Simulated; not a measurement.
**Ligand exchange: CH2BrCl + CuI → CH2ClI + CuBr**

Species: CH2BrCl (bromochloromethane) `ClCBr`, singlet; CuI, singlet; CH2ClI (chloroiodomethane) `ClCI`, singlet; CuBr (copper(i) bromide), singlet. The partners trade Br for I: C–Br and Cu–I bonds give way to C–I and Cu–Br.

Shapes, held fixed at every level: PBE0-D4/def2-TZVP. Programs: an electronic-structure code. The zero-point and thermal change to 298 K, harmonic and unscaled (PBE0-D4/def2-TZVP), is -1.0 kJ/mol.

```json
{"level": "HF/def2-SVP", "kind": "Hartree–Fock", "ΔH(298 K) (kJ/mol)": "+22.8", "core time (sum over the molecules)": "–"}
{"level": "SPW92/def2-TZVPP", "kind": "LDA", "ΔH(298 K) (kJ/mol)": "+16.1", "core time (sum over the molecules)": "6.6 s"}
{"level": "PBE-D4/def2-TZVPP", "kind": "GGA", "ΔH(298 K) (kJ/mol)": "+13.2", "core time (sum over the molecules)": "13 s"}
{"level": "r2SCAN-D4/def2-TZVPP", "kind": "meta-GGA", "ΔH(298 K) (kJ/mol)": "+12.5", "core time (sum over the molecules)": "27 s"}
{"level": "BHLYP-D4/def2-TZVPP", "kind": "global hybrid", "ΔH(298 K) (kJ/mol)": "+13.0", "core time (sum over the molecules)": "16 s"}
{"level": "PBE0-D4/def2-TZVPP", "kind": "global hybrid", "ΔH(298 K) (kJ/mol)": "+14.2", "core time (sum over the molecules)": "15 s"}
{"level": "wB97X-V/def2-TZVPP", "kind": "range-separated hybrid", "ΔH(298 K) (kJ/mol)": "+11.9", "core time (sum over the molecules)": "37 s"}
{"level": "wB97M-V/def2-TZVPP", "kind": "range-separated hybrid", "ΔH(298 K) (kJ/mol)": "+12.4", "core time (sum over the molecules)": "52 s"}
```

wB97M-V/def2-TZVPP gives ΔH(298 K) = +12.4 kJ/mol; the levels span +11.9 to +22.8. The median of the levels is +13.1. No measured value is set beside it here. For atoms past krypton def2 sets carry core potentials with scalar relativity. Relativity is left out for Br, Cu. Core time is wall time times threads, on shared x86 and Arm servers, and rough.

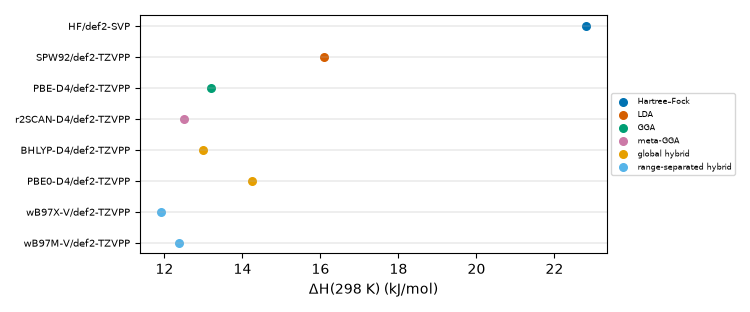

The values of the table, level by level.

Cost: 36 timed runs behind this (inputs of 2 to 5 atoms) took 0.45 to 19 s of wall time each (median 1.6 s), on 2 to 4 threads of various AMD EPYC and Arm Neoverse processors. Among them: PBE-D4/def2-TZVPP single point (4 runs), 0.85 to 1.4 s each; BHLYP-D4/def2-TZVPP single point (4 runs), 1 to 1.8 s each; wB97X-V/def2-TZVPP single point (4 runs), 2.7 to 3.6 s each; PBE0-D4/def2-TZVP vibrational analysis (4 runs), 14 to 19 s each. The times give a sense of scale, and aren't a controlled comparison. The hosts were shared with other jobs. The program was a development build.
